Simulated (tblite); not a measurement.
## Geometry relaxation, with input and output: C4H9BGeO2 (part 2 of 4)

C4H9BGeO2; GFN2-xTB geometry optimisation, gas phase (tblite 0.8.0). It belongs to a series of runs on one base structure; here: GeH2 inserted into a C-O bond.

Geometry of the input (Å):
```
C  2.8088  0.0791  -0.6181
C  1.8602  -0.4916  0.1509
C  0.4942  0.0258  0.0294
C  -0.5636  -0.8462  0.6849
Ge -2.1136  0.3098  0.9053
O  -2.0163  1.4957  -0.4456
B  -1.1850  0.8655  -1.4775
O  0.1820  0.3942  -1.2549
H  2.5238  0.8888  -1.2975
H  3.8283  -0.2783  -0.5438
H  2.1085  -1.3055  0.8470
H  0.4851  0.9823  0.6288
H  -0.8813  -1.6163  -0.0522
H  -0.2271  -1.3230  1.6150
H  -2.0283  1.1081  2.2370
H  -3.4604  -0.4350  0.7874
H  -1.8222  0.1589  -2.2059
```

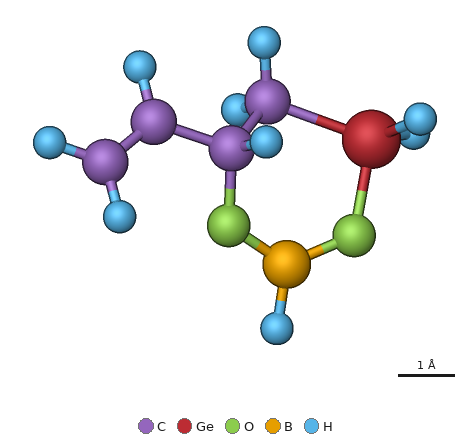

The geometry at step 47 of the log (ball-and-stick view, seen at a tilt).

### Trajectory as extended XYZ, continued
```
17
Properties=species:S:1:pos:R:3:forces:R:3 step=28 energy=-667.22182
C     2.8083    0.0383   -0.6581    0.0000  -0.0170  -0.0170
C     1.8484   -0.4831    0.0818    0.0120   0.0270   0.0990
C     0.4313    0.0328    0.0852   -0.0060   0.0210   0.0900
C    -0.5396   -0.8971    0.8261   -0.0030  -0.0710   0.0180
Ge   -2.1958    0.1826    1.0119    0.0570   0.0100  -0.1420
O    -2.1763    0.9746   -0.5716   -0.0400  -0.0540   0.0710
B    -1.2087    0.7847   -1.5007   -0.0730   0.0320   0.0730
O     0.0160    0.2953   -1.2391   -0.0050   0.0630  -0.0800
H     2.6098    0.8461   -1.3418   -0.0310  -0.0100  -0.0060
H     3.8215   -0.3234   -0.6192   -0.0130  -0.0480  -0.0130
H     2.0444   -1.2889    0.7767    0.0370  -0.0160  -0.0490
H     0.4334    0.9983    0.6321    0.0550   0.0220  -0.0120
H    -0.7279   -1.7911    0.2291    0.0100   0.0090  -0.0260
H    -0.1063   -1.2082    1.7739    0.0210   0.0270   0.0420
H    -2.0985    1.2869    2.0391   -0.0120   0.0390  -0.0110
H    -3.5340   -0.5052    1.0805   -0.0310  -0.0180  -0.0390
H    -1.4331    1.0694   -2.6159    0.0210  -0.0170   0.0020
17
Properties=species:S:1:pos:R:3:forces:R:3 step=30 energy=-667.22516
C     2.8044    0.0321   -0.6626    0.0080   0.0100   0.0220
C     1.8480   -0.4849    0.0850    0.0050   0.0370   0.0230
C     0.4326    0.0362    0.0905   -0.0210  -0.0020   0.0250
C    -0.5353   -0.8977    0.8295   -0.0370  -0.0220   0.0260
Ge   -2.1936    0.1828    1.0007   -0.0140  -0.0810   0.0220
O    -2.1909    0.9615   -0.5788   -0.0250   0.0080   0.0100
B    -1.2128    0.7913   -1.4990    0.0070  -0.0060   0.0290
O     0.0134    0.3049   -1.2361    0.0220   0.0570   0.0280
H     2.6029    0.8414   -1.3445   -0.0210  -0.0240   0.0060
H     3.8188   -0.3253   -0.6210   -0.0120  -0.0610  -0.0380
H     2.0414   -1.2967    0.7737    0.0410   0.0090  -0.0370
H     0.4392    1.0018    0.6373    0.0410  -0.0010  -0.0120
H    -0.7134   -1.7964    0.2368   -0.0040   0.0190  -0.0390
H    -0.1099   -1.2038    1.7832    0.0310   0.0510   0.0170
H    -2.0977    1.2919    2.0257   -0.0120   0.0220  -0.0260
H    -3.5286   -0.5143    1.0826   -0.0140  -0.0010  -0.0380
H    -1.4256    1.0870   -2.6129    0.0030  -0.0140  -0.0170
17
Properties=species:S:1:pos:R:3:forces:R:3 step=33 energy=-667.22822
C     2.8023    0.0285   -0.6633   -0.0010   0.0100   0.0050
C     1.8480   -0.4821    0.0909   -0.0110  -0.0330  -0.0490
C     0.4323    0.0399    0.0980    0.0290   0.0170  -0.0210
C    -0.5355   -0.8994    0.8333    0.0410   0.0600  -0.0140
Ge   -2.1946    0.1740    0.9958   -0.0550   0.0220   0.0770
O    -2.2025    0.9543   -0.5817    0.0150  -0.0170  -0.0100
B    -1.2158    0.7962   -1.4944    0.0290   0.0050  -0.0290
O     0.0144    0.3208   -1.2285    0.0090   0.0060   0.0680
H     2.5940    0.8346   -1.3459    0.0110   0.0070  -0.0030
H     3.8150   -0.3352   -0.6283   -0.0220  -0.0420  -0.0410
H     2.0444   -1.3023    0.7670    0.0190   0.0050   0.0240
H     0.4504    1.0049    0.6429   -0.0180   0.0070   0.0450
H    -0.7029   -1.7973    0.2358    0.0030   0.0150   0.0090
H    -0.1099   -1.1923    1.7915    0.0130   0.0050  -0.0150
H    -2.0982    1.2970    2.0108   -0.0210  -0.0360  -0.0360
H    -3.5268   -0.5227    1.0769   -0.0430  -0.0190  -0.0230
H    -1.4216    1.0930   -2.6107    0.0020  -0.0140   0.0130
17
Properties=species:S:1:pos:R:3:forces:R:3 step=36 energy=-667.23114
C     2.8008    0.0257   -0.6645   -0.0070  -0.0300  -0.0580
C     1.8475   -0.4844    0.0903    0.0120  -0.0260   0.0010
C     0.4360    0.0482    0.1069    0.0120   0.0270   0.0310
C    -0.5314   -0.8933    0.8362   -0.0090   0.0160   0.0110
Ge   -2.2020    0.1668    0.9993    0.0100   0.0000  -0.0930
O    -2.2101    0.9452   -0.5835    0.0140  -0.0350   0.0050
B    -1.2158    0.7994   -1.4904   -0.0030   0.0020   0.0300
O     0.0169    0.3382   -1.2137    0.0280   0.0110  -0.0740
H     2.5877    0.8289   -1.3482    0.0320   0.0390  -0.0050
H     3.8088   -0.3510   -0.6433   -0.0080  -0.0190  -0.0320
H     2.0476   -1.3064    0.7633   -0.0090   0.0070   0.0280
H     0.4609    1.0093    0.6583   -0.0180   0.0070   0.0520
H    -0.6889   -1.7915    0.2341   -0.0050   0.0410   0.0520
H    -0.1092   -1.1820    1.7973    0.0150  -0.0180  -0.0220
H    -2.1026    1.2991    1.9926   -0.0390   0.0110   0.0510
H    -3.5323   -0.5327    1.0632   -0.0440  -0.0220   0.0070
H    -1.4209    1.0924   -2.6079    0.0200  -0.0110   0.0150
17
Properties=species:S:1:pos:R:3:forces:R:3 step=39 energy=-667.23488
C     2.7964    0.0163   -0.6761   -0.0110  -0.0540  -0.0480
C     1.8479   -0.4901    0.0878    0.0100   0.0860   0.0440
C     0.4426    0.0616    0.1194   -0.0250  -0.0050   0.0030
C    -0.5255   -0.8812    0.8440   -0.0370  -0.0190   0.0240
Ge   -2.2139    0.1565    0.9928   -0.0010  -0.0260  -0.0210
O    -2.2229    0.9207   -0.5912    0.0130   0.0090  -0.0460
B    -1.2132    0.8060   -1.4845    0.0220  -0.0250  -0.0080
O     0.0249    0.3635   -1.2017    0.0260   0.0300   0.0190
H     2.5856    0.8278   -1.3518    0.0310  -0.0030   0.0060
H     3.7973   -0.3785   -0.6700    0.0190   0.0040  -0.0400
H     2.0532   -1.3104    0.7632   -0.0470   0.0200  -0.0200
H     0.4689    1.0159    0.6840    0.0270  -0.0120  -0.0100
H    -0.6730   -1.7817    0.2460   -0.0190  -0.0080  -0.0030
H    -0.1017   -1.1693    1.8039   -0.0020   0.0030   0.0170
H    -2.1178    1.3026    1.9739   -0.0640  -0.0120   0.0530
H    -3.5474   -0.5511    1.0531    0.0510   0.0150   0.0170
H    -1.4084    1.1034   -2.6026    0.0090  -0.0020   0.0120
17
Properties=species:S:1:pos:R:3:forces:R:3 step=41 energy=-667.23711
C     2.7930    0.0062   -0.6878   -0.0010  -0.0040   0.0100
C     1.8487   -0.4872    0.0900   -0.0020   0.0540   0.0020
C     0.4443    0.0689    0.1270    0.0050  -0.0070  -0.0060
C    -0.5252   -0.8758    0.8503    0.0240  -0.0040  -0.0100
Ge   -2.2207    0.1493    0.9859   -0.0040   0.0480   0.0790
O    -2.2298    0.9056   -0.5999    0.0090   0.0090  -0.0350
B    -1.2096    0.8081   -1.4821    0.0290  -0.0060  -0.0540
O     0.0320    0.3802   -1.1947    0.0030   0.0090   0.0880
H     2.5876    0.8275   -1.3535    0.0150  -0.0310  -0.0140
H     3.7920   -0.3941   -0.6888    0.0050  -0.0040  -0.0370
H     2.0525   -1.3106    0.7619   -0.0430   0.0170  -0.0160
H     0.4746    1.0186    0.6978    0.0170   0.0070  -0.0170
H    -0.6663   -1.7776    0.2549   -0.0220  -0.0410  -0.0310
H    -0.0970   -1.1613    1.8091   -0.0290   0.0130   0.0310
H    -2.1327    1.3033    1.9680   -0.0690  -0.0680   0.0020
H    -3.5524   -0.5614    1.0510    0.0580   0.0090   0.0090
H    -1.3982    1.1123   -2.5991    0.0050  -0.0020  -0.0030
17
Properties=species:S:1:pos:R:3:forces:R:3 step=44 energy=-667.24037
C     2.7891   -0.0088   -0.7041    0.0290   0.0600   0.0420
C     1.8498   -0.4793    0.0934    0.0000  -0.0580  -0.0290
C     0.4488    0.0824    0.1422    0.0270   0.0180   0.0150
C    -0.5220   -0.8679    0.8586    0.0250   0.0030  -0.0160
Ge   -2.2295    0.1433    0.9819    0.0500   0.0120  -0.0130
O    -2.2380    0.8840   -0.6147   -0.0110  -0.0030   0.0330
B    -1.2022    0.8099   -1.4811   -0.0050   0.0260   0.0190
O     0.0425    0.4098   -1.1744   -0.0100  -0.0020  -0.0230
H     2.5909    0.8213   -1.3598   -0.0160  -0.0210  -0.0520
H     3.7845   -0.4188   -0.7241   -0.0250  -0.0290   0.0000
H     2.0432   -1.3099    0.7577    0.0080  -0.0070   0.0180
H     0.4885    1.0248    0.7226   -0.0160   0.0320   0.0060
H    -0.6541   -1.7729    0.2627   -0.0100   0.0070   0.0010
H    -0.0971   -1.1468    1.8215   -0.0440   0.0030   0.0100
H    -2.1643    1.2976    1.9585   -0.0530  -0.0170   0.0280
H    -3.5520   -0.5779    1.0446    0.0250  -0.0170   0.0070
H    -1.3851    1.1213   -2.5954    0.0250  -0.0050  -0.0440
17
Properties=species:S:1:pos:R:3:forces:R:3 step=47 energy=-667.24284
C     2.7886   -0.0134   -0.7110   -0.0050  -0.0180  -0.0180
C     1.8515   -0.4794    0.0921    0.0030   0.0040   0.0110
C     0.4567    0.0960    0.1553   -0.0170   0.0050  -0.0160
C    -0.5157   -0.8597    0.8626   -0.0320   0.0180   0.0180
Ge   -2.2308    0.1392    0.9774   -0.0130  -0.0460  -0.0380
O    -2.2452    0.8686   -0.6233    0.0190   0.0270   0.0070
B    -1.1968    0.8166   -1.4780   -0.0160   0.0060   0.0360
O     0.0504    0.4358   -1.1589   -0.0090   0.0070  -0.0360
H     2.5902    0.8126   -1.3726   -0.0140  -0.0140  -0.0120
H     3.7742   -0.4444   -0.7533   -0.0020  -0.0070   0.0280
H     2.0381   -1.3112    0.7571    0.0370  -0.0020  -0.0010
H     0.4986    1.0344    0.7440    0.0040  -0.0140  -0.0130
H    -0.6461   -1.7672    0.2679    0.0250   0.0450   0.0140
H    -0.1043   -1.1338    1.8327   -0.0100  -0.0130  -0.0100
H    -2.1985    1.2893    1.9551   -0.0230   0.0320   0.0450
H    -3.5466   -0.5949    1.0389    0.0310  -0.0280   0.0010
H    -1.3715    1.1236   -2.5958    0.0220   0.0010  -0.0180
17
Properties=species:S:1:pos:R:3:forces:R:3 step=50 energy=-667.24415
C     2.7878   -0.0161   -0.7144   -0.0200  -0.0360  -0.0160
C     1.8523   -0.4791    0.0927   -0.0050   0.0130  -0.0030
C     0.4582    0.0999    0.1561    0.0050  -0.0090   0.0040
C    -0.5168   -0.8542    0.8634    0.0130   0.0140  -0.0010
Ge   -2.2315    0.1369    0.9733   -0.0290   0.0640   0.0600
O    -2.2445    0.8719   -0.6234    0.0060   0.0280   0.0060
B    -1.1950    0.8208   -1.4756    0.0060   0.0020  -0.0370
O     0.0535    0.4437   -1.1585   -0.0120  -0.0210   0.0330
H     2.5880    0.8075   -1.3789   -0.0030  -0.0230  -0.0010
H     3.7708   -0.4527   -0.7577    0.0050   0.0090   0.0200
H     2.0416   -1.3108    0.7580    0.0160   0.0180  -0.0050
H     0.5013    1.0359    0.7475    0.0110   0.0030  -0.0150
H    -0.6448   -1.7610    0.2698    0.0160   0.0010  -0.0180
H    -0.1093   -1.1311    1.8339    0.0110   0.0000   0.0030
H    -2.2144    1.2858    1.9626   -0.0120  -0.0270  -0.0170
H    -3.5394   -0.6049    1.0383   -0.0110  -0.0490  -0.0150
H    -1.3649    1.1196   -2.5972    0.0010   0.0150   0.0020
17
Properties=species:S:1:pos:R:3:forces:R:3 step=53 energy=-667.24594
C     2.7832   -0.0296   -0.7266    0.0020   0.0000   0.0000
C     1.8526   -0.4773    0.0941    0.0020  -0.0230  -0.0180
C     0.4625    0.1102    0.1641    0.0120   0.0010   0.0280
C    -0.5165   -0.8408    0.8677    0.0140  -0.0240   0.0030
Ge   -2.2392    0.1383    0.9732    0.0170   0.0130  -0.0140
O    -2.2446    0.8776   -0.6236   -0.0010   0.0210  -0.0010
B    -1.1913    0.8279   -1.4734    0.0020  -0.0050   0.0070
O     0.0576    0.4610   -1.1479   -0.0030  -0.0300   0.0020
H     2.5826    0.7923   -1.3921    0.0080  -0.0140  -0.0230
H     3.7642   -0.4709   -0.7696   -0.0010   0.0090   0.0000
H     2.0477   -1.3086    0.7576   -0.0180   0.0160   0.0320
H     0.5135    1.0416    0.7595    0.0110   0.0400  -0.0040
H    -0.6322   -1.7463    0.2701   -0.0300  -0.0170  -0.0190
H    -0.1168   -1.1233    1.8396    0.0360   0.0180   0.0100
H    -2.2478    1.2785    1.9682   -0.0100   0.0010  -0.0060
H    -3.5293   -0.6349    1.0286   -0.0220  -0.0300  -0.0230
H    -1.3535    1.1164   -2.5993   -0.0180   0.0260   0.0250
17
Properties=species:S:1:pos:R:3:forces:R:3 step=55 energy=-667.24673
C     2.7819   -0.0348   -0.7316    0.0060   0.0070   0.0020
C     1.8532   -0.4772    0.0937    0.0020  -0.0040   0.0070
C     0.4654    0.1146    0.1694   -0.0090   0.0030  -0.0120
C    -0.5146   -0.8372    0.8698   -0.0070  -0.0070   0.0120
Ge   -2.2411    0.1403    0.9740   -0.0010  -0.0600  -0.0480
O    -2.2437    0.8825   -0.6224   -0.0010   0.0160   0.0070
B    -1.1898    0.8293   -1.4718   -0.0010  -0.0020   0.0350
O     0.0584    0.4636   -1.1428    0.0060  -0.0140  -0.0220
H     2.5824    0.7854   -1.3994    0.0030  -0.0120  -0.0260
H     3.7616   -0.4780   -0.7744    0.0090   0.0000  -0.0070
H     2.0496   -1.3056    0.7600   -0.0180   0.0050   0.0370
H     0.5190    1.0479    0.7629    0.0090   0.0080  -0.0070
H    -0.6300   -1.7406    0.2671   -0.0250   0.0040   0.0090
H    -0.1163   -1.1213    1.8420    0.0300   0.0090   0.0020
H    -2.2638    1.2751    1.9718   -0.0060   0.0220   0.0070
H    -3.5276   -0.6469    1.0203    0.0190   0.0020  -0.0220
H    -1.3516    1.1149   -2.5985   -0.0140   0.0250   0.0260
17
Properties=species:S:1:pos:R:3:forces:R:3 step=58 energy=-667.24813
C     2.7807   -0.0401   -0.7362    0.0080  -0.0050   0.0150
C     1.8538   -0.4779    0.0941    0.0090   0.0310   0.0250
C     0.4666    0.1162    0.1707   -0.0010  -0.0090  -0.0400
C    -0.5134   -0.8349    0.8731    0.0020   0.0300  -0.0050
Ge   -2.2431    0.1392    0.9716   -0.0080  -0.0080   0.0330
O    -2.2414    0.8965   -0.6179    0.0230  -0.0190   0.0250
B    -1.1882    0.8321   -1.4678   -0.0140   0.0230  -0.0040
O     0.0581    0.4571   -1.1431   -0.0100   0.0090  -0.0090
H     2.5822    0.7737   -1.4127   -0.0090  -0.0250  -0.0070
H     3.7614   -0.4820   -0.7735    0.0100  -0.0050  -0.0160
H     2.0519   -1.2984    0.7703   -0.0120   0.0140   0.0160
H     0.5239    1.0552    0.7576   -0.0100  -0.0470  -0.0140
H    -0.6354   -1.7351    0.2653    0.0090   0.0120   0.0440
H    -0.1091   -1.1190    1.8435   -0.0110  -0.0040  -0.0200
H    -2.2825    1.2720    1.9791   -0.0050  -0.0320  -0.0380
H    -3.5221   -0.6636    1.0098    0.0280   0.0200  -0.0280
H    -1.3507    1.1210   -2.5938   -0.0100   0.0170   0.0240
17
Properties=species:S:1:pos:R:3:forces:R:3 step=61 energy=-667.25069
C     2.7776   -0.0591   -0.7489   -0.0050  -0.0300  -0.0010
C     1.8561   -0.4758    0.0990    0.0150   0.0070  -0.0240
C     0.4711    0.1248    0.1730    0.0230  -0.0130   0.0130
C    -0.5094   -0.8189    0.8837    0.0240  -0.0060  -0.0210
Ge   -2.2520    0.1284    0.9665    0.0540   0.0720   0.0690
O    -2.2438    0.9023   -0.6142    0.0320  -0.0360   0.0180
B    -1.1856    0.8486   -1.4580   -0.0090   0.0280  -0.0430
O     0.0594    0.4672   -1.1376    0.0020   0.0230  -0.0010
H     2.5743    0.7373   -1.4454   -0.0150  -0.0290   0.0230
H     3.7570   -0.5046   -0.7905   -0.0070  -0.0050   0.0100
H     2.0510   -1.2843    0.7917    0.0150   0.0450  -0.0040
H     0.5392    1.0622    0.7587   -0.0330  -0.0040   0.0010
H    -0.6303   -1.7226    0.2824    0.0190  -0.0330   0.0140
H    -0.0995   -1.1004    1.8524   -0.0330   0.0130   0.0000
H    -2.3320    1.2605    1.9715   -0.0090  -0.0450  -0.0260
H    -3.5024   -0.7103    0.9855   -0.0360  -0.0020  -0.0310
H    -1.3375    1.1565   -2.5798   -0.0360   0.0150   0.0030
17
Properties=species:S:1:pos:R:3:forces:R:3 step=64 energy=-667.25272
C     2.7748   -0.0803   -0.7637   -0.0090  -0.0190  -0.0270
C     1.8596   -0.4717    0.1017   -0.0130  -0.0130  -0.0130
C     0.4787    0.1365    0.1800   -0.0170   0.0150  -0.0110
C    -0.5017   -0.8045    0.8924   -0.0020  -0.0360   0.0000
Ge   -2.2553    0.1220    0.9680   -0.0080  -0.0530  -0.0420
O    -2.2439    0.8980   -0.6104    0.0120   0.0070  -0.0050
B    -1.1832    0.8645   -1.4510    0.0270  -0.0070   0.0170
O     0.0627    0.4863   -1.1277    0.0300   0.0270  -0.0220
H     2.5665    0.7024   -1.4726   -0.0150   0.0040  -0.0050
H     3.7498   -0.5332   -0.8124    0.0060  -0.0160   0.0290
H     2.0530   -1.2676    0.8079    0.0350   0.0210   0.0180
H     0.5514    1.0719    0.7669   -0.0220   0.0120   0.0170
H    -0.6190   -1.7129    0.2979    0.0180  -0.0380  -0.0110
H    -0.0967   -1.0830    1.8629   -0.0030   0.0200   0.0310
H    -2.3849    1.2464    1.9633   -0.0010   0.0310   0.0530
H    -3.4887   -0.7483    0.9552    0.0060   0.0290  -0.0090
H    -1.3300    1.1856   -2.5685   -0.0440   0.0170  -0.0190
```

Cost: the GFN2-xTB geometry optimisation behind this (17 atoms in its input) needed 0.95 s of wall time on one thread of Arm Neoverse V1, with a peak memory of 0.16 GiB. The host was shared with other jobs, which can slow a run.
